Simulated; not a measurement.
# A workflow on C2H2F4 (norflurane)

Wanted: a series of 8 runs (revPBE-D4/def2-mTZVP, U-revPBE-D4/def2-mTZVP) of C2H2F4 (norflurane). 

The calculation is run with an electronic-structure code.

**1. The structure to begin with**

C2H2F4 has 8 atoms, charge 0, and is taken as a singlet. SMILES: `FCC(F)(F)F`. The shape is that of a PBE0-D4/def2-TZVP optimisation.

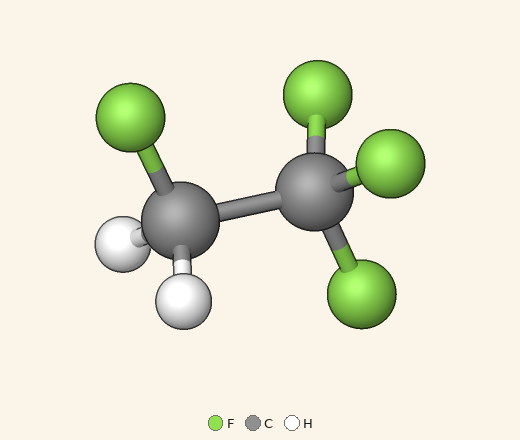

The structure, seen from a chosen angle (fluorine green, carbon grey, hydrogen white).

**2. The energy at revPBE-D4/def2-mTZVP (run 1)**

The input, run.yaml:

```yaml
basis:
  gaussian: {orbitals: def2-mTZVP}
crystal:
  periodic: [false, false, false]
  atoms:
    - {symbol: F, position_ang: [-0.224600, -1.506500, 0.915200]}
    - {symbol: C, position_ang: [-0.211200, -0.737800, -0.211700]}
    - {symbol: C, position_ang: [0.211200, 0.674300, 0.135500]}
    - {symbol: F, position_ang: [1.434400, 0.711300, 0.662400]}
    - {symbol: F, position_ang: [0.217100, 1.411800, -0.982100]}
    - {symbol: F, position_ang: [-0.624600, 1.243600, 1.002900]}
    - {symbol: H, position_ang: [0.502000, -1.148600, -0.930100]}
    - {symbol: H, position_ang: [-1.212300, -0.705100, -0.647900]}
hamiltonian: {xc: {name: revPBE}, dispersion: d4}
output: {orbitals: {seedname: orbitals}}
```

Run with:

```console
$ dft run run.yaml --threads 1 --pin off --max-ram 2610MiB --events-out events.jsonl --progress --plain --runs-dir runs
```

Standard output:

```text
Warning: RAYON_NUM_THREADS=1 ignored (pool sized by the plan → 1); use --threads N
Functional definition: revPBE
  name "revPBE"
  parameter kappa = 1.245
  parameter beta = 0.06672455060314922
  exchange = pbe_x(kappa = kappa, mu = beta*pi^2/3)
  correlation = pbe_c(beta = beta)
1028 factors; their error is unknown
mean field evaluation 1: about -12971.1057 eV, gradient 4.9e1 eV
mean field evaluation 2: about -12968.1835 eV, gradient 6.6e1 eV
mean field evaluation 4: about -12974.9944 eV, gradient 3.1e0 eV
mean field evaluation 8: about -12974.9747 eV, gradient 3.3e-1 eV
mean field evaluation 16: about -12974.9749 eV, gradient 3.7e-5 eV
mean field -12974.97489006 eV, -476.8215324557 hartree, gradient 3.7e-5 eV, S^2 0.000000; 0 other end points of the search recorded, 0 dependent functions left out
reference -12974.97492218 eV, -476.8215336362 hartree; 25, 25 occupied and 95, 95 virtual orbitals, 1028 factors
Total energy: -12975.43069971 eV, -476.8382831516 hartree
```

Wall time 2.5 s (1 thread of Arm Neoverse V2, shared host); peak memory 0.14 GiB.

**3. A single-point energy at U-revPBE-D4/def2-mTZVP (fill excite 0 0, maximum overlap yes) (run 2)**

run.yaml, as its differences from that of step 2:

```diff
@@ -1,3 +1 @@
-basis:
-  gaussian: {orbitals: def2-mTZVP}
 crystal:
@@ -13,3 +11,14 @@
     - {symbol: H, position_ang: [-1.212300, -0.705100, -0.647900]}
-hamiltonian: {xc: {name: revPBE}, dispersion: d4}
-output: {orbitals: {seedname: orbitals}}
+basis:
+  gaussian:
+    orbitals: def2-mTZVP
+    initial_orbitals: start.molden
+    maximum_overlap: true
+total_charge: 0
+magnetization:
+  spin_polarized: true
+hamiltonian:
+  xc: {name: revPBE}
+  dispersion: d4
+output:
+  orbitals: {seedname: orbitals}
```

Run with:

```console
$ dft run run.yaml --threads 1 --pin off --max-ram 2610MiB --events-out events.jsonl --progress --plain --runs-dir runs
```

Standard output, shortened:

```text
Warning: RAYON_NUM_THREADS=1 ignored (pool sized by the plan → 1); use --threads N
[... 2 set-up lines as earlier in the session ...]
[...]
1028 factors; their error is unknown
[...]
mean field -12966.17731013 eV, -476.4982273566 hartree, gradient 6.5e-6 eV, S^2 1.001924; 0 other end points of the search recorded, 0 dependent functions left out
reference -12966.17734960 eV, -476.4982288072 hartree; 25, 25 occupied and 95, 95 virtual orbitals, 1028 factors
Total energy: -12966.63312713 eV, -476.5149783226 hartree
Checks for a lower state left out: stability, starts, cluster_reference, orbital_swaps, neighbouring_geometries, increment
```

It took 3.3 s on 1 thread of Arm Neoverse V2, shared host; peak memory 0.13 GiB.

Runs 3 to 6 aren't shown in full; the table further down has their settings and results.

**4. The doublet cation: the energy at U-revPBE-D4/def2-mTZVP (fill hole 22, maximum overlap yes) (run 7)**

The input, in.yaml:

```yaml
crystal:
  periodic: [false, false, false]
  atoms:
    - {symbol: F, position_ang: [-0.224600, -1.506500, 0.915200]}
    - {symbol: C, position_ang: [-0.211200, -0.737800, -0.211700]}
    - {symbol: C, position_ang: [0.211200, 0.674300, 0.135500]}
    - {symbol: F, position_ang: [1.434400, 0.711300, 0.662400]}
    - {symbol: F, position_ang: [0.217100, 1.411800, -0.982100]}
    - {symbol: F, position_ang: [-0.624600, 1.243600, 1.002900]}
    - {symbol: H, position_ang: [0.502000, -1.148600, -0.930100]}
    - {symbol: H, position_ang: [-1.212300, -0.705100, -0.647900]}
basis:
  gaussian: {orbitals: def2-mTZVP, initial_orbitals: start.molden, maximum_overlap: true}
total_charge: 1
magnetization: {spin_polarized: true, initial_magnetization: 1}
hamiltonian: {xc: {name: revPBE}, dispersion: d4}
```

Run with:

```console
$ dft run in.yaml --threads 1 --pin off --max-ram 2610MiB --events-out events.jsonl --progress --plain --runs-dir runs
```

Standard output, shortened:

```text
Warning: RAYON_NUM_THREADS=1 ignored (pool sized by the plan → 1); use --threads N
[... 2 set-up lines as earlier in the session ...]
[...]
1028 factors; their error is unknown
[...]
mean field -12960.94791172 eV, -476.3060505096 hartree, gradient 2.9e-6 eV, S^2 0.752066; 0 other end points of the search recorded, 0 dependent functions left out
reference -12960.94794264 eV, -476.3060516461 hartree; 25, 24 occupied and 95, 96 virtual orbitals, 1028 factors
Total energy: -12961.34187947 eV, -476.3205285576 hartree
Checks for a lower state left out: stability, starts, cluster_reference, orbital_swaps, neighbouring_geometries, increment
```

Run time: 2.6 s. Hardware: 1 thread of Arm Neoverse V2, shared host; peak memory 0.13 GiB.

**5. The doublet cation: the energy at U-revPBE-D4/def2-mTZVP (run 8)**

The input, molecule.yaml:

```yaml
crystal:
  periodic: [false, false, false]
  atoms:
    - {symbol: F, position_ang: [-0.224600, -1.506500, 0.915200]}
    - {symbol: C, position_ang: [-0.211200, -0.737800, -0.211700]}
    - {symbol: C, position_ang: [0.211200, 0.674300, 0.135500]}
    - {symbol: F, position_ang: [1.434400, 0.711300, 0.662400]}
    - {symbol: F, position_ang: [0.217100, 1.411800, -0.982100]}
    - {symbol: F, position_ang: [-0.624600, 1.243600, 1.002900]}
    - {symbol: H, position_ang: [0.502000, -1.148600, -0.930100]}
    - {symbol: H, position_ang: [-1.212300, -0.705100, -0.647900]}
basis:
  gaussian: {orbitals: def2-mTZVP}
total_charge: 1
magnetization: {spin_polarized: true, initial_magnetization: 1}
hamiltonian: {xc: {name: revPBE}, dispersion: d4}
```

Run with:

```console
$ dft run molecule.yaml --threads 1 --pin off --max-ram 2610MiB --events-out events.jsonl --progress --plain --runs-dir runs
```

Standard output, shortened:

```text
Warning: RAYON_NUM_THREADS=1 ignored (pool sized by the plan → 1); use --threads N
[... 6 set-up lines as earlier in the session ...]
1028 factors; their error is unknown
mean field evaluation 1: about -12953.5938 eV, gradient 5.3e1 eV
mean field evaluation 2: about -12929.5606 eV, gradient 1.0e2 eV
mean field evaluation 4: about -12962.2951 eV, gradient 9.7e0 eV
mean field evaluation 8: about -12962.6769 eV, gradient 5.2e-1 eV
mean field evaluation 16: about -12962.6416 eV, gradient 2.0e-3 eV
mean field evaluation 32: about -12962.1251 eV, gradient 7.7e0 eV
mean field evaluation 64: about -12961.9211 eV, gradient 4.8e0 eV
mean field -12962.64162090 eV, -476.3682931739 hartree, gradient 1.7e-5 eV, S^2 0.750959; 8 other end points of the search recorded, 0 dependent functions left out
reference -12962.64165261 eV, -476.3682943393 hartree; 25, 24 occupied and 95, 96 virtual orbitals, 1028 factors
Total energy: -12963.03558944 eV, -476.3827712508 hartree
```

Wall time 13 s (1 thread of Arm Neoverse V2, shared host); peak memory 0.28 GiB.

**6. The series**

```csv
run,level,maximum overlap,fill,partner,energy (Eh),dispersion energy (kJ/mol),wall time
1,revPBE-D4/def2-mTZVP,–,–,base,-476.838283,-43.98,2.5 s
2,"U-revPBE-D4/def2-mTZVP (fill excite 0 0, maximum overlap yes)",yes,excite 0 0,excited,-476.514978,-43.98,3.3 s
3,U-revPBE-D4/def2-mTZVP,–,–,triplet,-476.521665,-43.98,15 s
4,"U-revPBE-D4/def2-mTZVP (fill excite 1 1, maximum overlap yes)",yes,excite 1 1,excited,-476.467121,-43.98,49 s
5,"U-revPBE-D4/def2-mTZVP (fill hole 5, maximum overlap yes)",yes,hole 5,core hole,-466.026830,-38.01,32 s
6,"U-revPBE-D4/def2-mTZVP (fill hole 0, maximum overlap yes)",yes,hole 0,core hole,-451.341726,-38.01,52 s
7,"U-revPBE-D4/def2-mTZVP (fill hole 22, maximum overlap yes)",yes,hole 22,valence hole,-476.320529,-38.01,2.6 s
8,U-revPBE-D4/def2-mTZVP,–,–,cation,-476.382771,-38.01,13 s
```

**7. Outcome**

| quantity | value |
| --- | --- |
| doublet cation, run 8: total energy | -476.38277 Eh |
| doublet cation, run 8: dispersion energy | -38.01 kJ/mol |
| doublet cation, run 8: ⟨S²⟩ | 0.751 |
| vertical ionisation energy (to the doublet cation) | 12.395 eV |
| vertical energy of the triplet above the singlet | 8.616 eV |

**Reading.** The vertical ionisation energy comes to 12.40 eV (286 kcal/mol). −ε(HOMO) before ionisation, 8.59 eV, is 3.80 eV below this ionisation energy. At this shape the triplet lies 8.62 eV (199 kcal/mol) above the singlet. Spin contamination: run 2 ⟨S²⟩ = 1.00, run 4 ⟨S²⟩ = 1.00. All runs together took 2.8 min, the longest 52 s.
